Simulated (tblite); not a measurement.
## Relaxed scan, with input and output: GePH₃Cl (charge −1)

- system: GePH₃Cl, charge −1, SMILES [PH2][GeH-][Cl]
- method: GFN2-xTB relaxed scan under a harmonic restraint, gas phase (tblite 0.8.0)

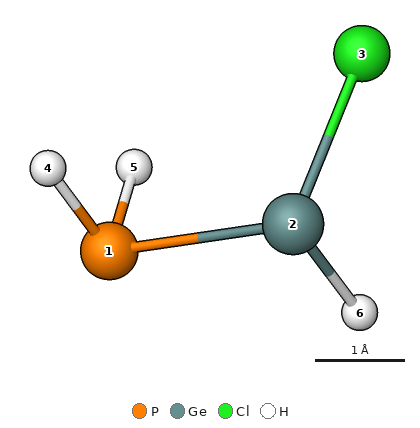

*The structure as given in the input (ball-and-stick view, seen on its broad side; atoms are numbered from 1 in the order of the input). Sticks mark near contacts.*

## Input
```
{"job": {"xc": "GFN2-xTB", "basis": "xTB", "coordinate": [["t", [5, 0, 2, 1], 0.3333333333333333], ["t", [0, 2, 5, 1], 0.3333333333333333], ["t", [2, 5, 0, 1], 0.3333333333333333]], "kind": "drive"}, "charge": -1, "multiplicity": 1}
P     -1.967857    -2.708240     0.187894
Ge    -2.002819    -0.342178    -0.338517
Cl     0.260225     0.056793    -0.484922
H     -1.769594    -3.090630    -1.124712
H     -0.621276    -2.764978     0.435815
H     -2.023602    -0.040449     1.329005
```

The first line tells a small driver script what to run in tblite; the rest is the geometry in Å.

Launched with:
```bash
OMP_NUM_THREADS=1 python <driver script> task.json out
```

## The program's output
```
point  coordinate     E/eV
  0    -60.800     -294.37469
```

## Results in brief

| quantity | value |
| --- | --- |
| outcome | converged |
| hardware | 1 CPU thread, shared host |
| peak memory | 0.18 GiB |

Timing: the tblite run behind this (6 atoms in its input) took 0.16 s of wall time on one thread of Arm Neoverse N1. The machine was shared with other jobs, which can slow a run.
